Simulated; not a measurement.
```
V Mo Se
1.0
     6.66219    0.00000    0.00000
    -3.33110    5.76963    0.00000
     0.00000    0.00000    7.09207
V Mo Se
3 1 8
Direct
  0.50000 0.50000 0.00000
  0.50000 0.00000 0.00000
  0.00000 0.50000 0.00000
  0.00000 0.00000 0.00000
  0.65943 0.82971 0.22782
  0.66667 0.33333 0.22271
  0.17029 0.82971 0.22782
  0.17029 0.34057 0.22782
  0.82971 0.65943 0.77218
  0.82971 0.17029 0.77218
  0.33333 0.66667 0.77729
  0.34057 0.17029 0.77218
```

Space group P-3m1; a structure generated by program, which may or may not match a known phase; spin-polarised.

Theory: DFT PBE, scalar-relativistic, plane waves, PAW.

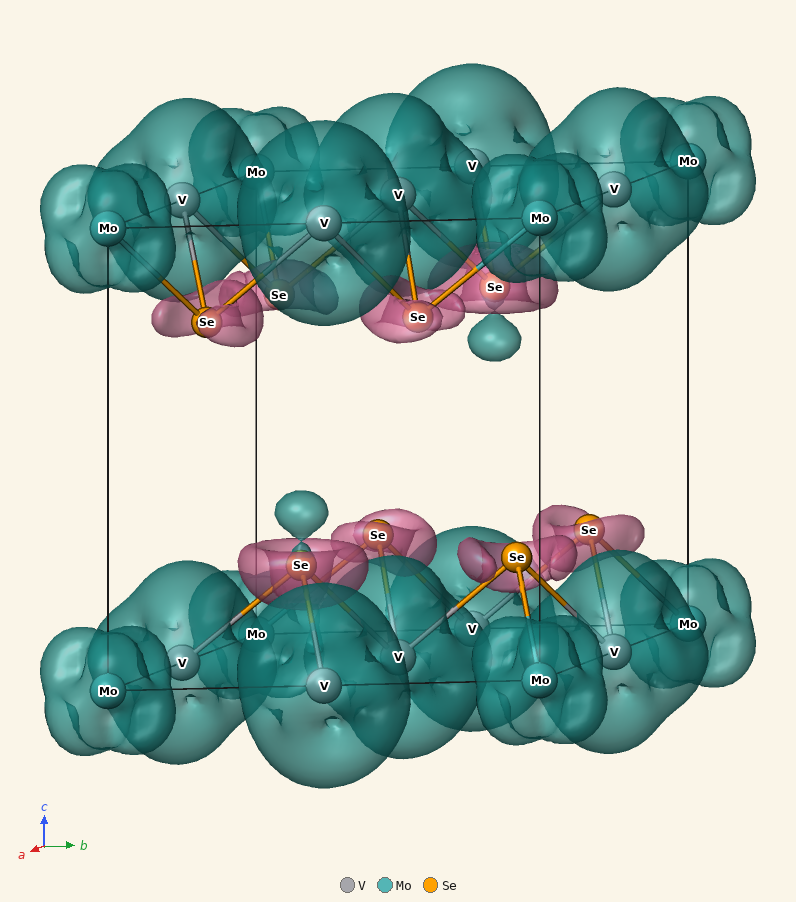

V₃MoSe₈. Isosurfaces of the magnetisation density (up minus down) at +0.006 (teal) and −0.006 e/Å³ (pink), seen slightly off an axis. Sticks mark near contacts.

Question: Which atoms carry the moments, and with what signs?

Answer: The largest spin moments sit on V: +0.4 μB (×3) in one cell of 12 atoms, with smaller moments on other sites: Mo (up to +0.06 μB): parallel main moments (a ferromagnetic arrangement) in this solution. The cell of the calculation (12 atoms) carries 1.2 μB of net spin moment.

The PBE cell relaxation behind this (12 atoms in its input) took 3.5 min (wall time) on 4 threads of Arm Neoverse N1, with a peak memory of 1.9 GiB. The command was `dft run input.yaml --threads 4 --pin off --max-ram 8192MiB --backend cpu --events-out ev --progress --plain --runs-dir out`. The host was shared, and the program was a development build.
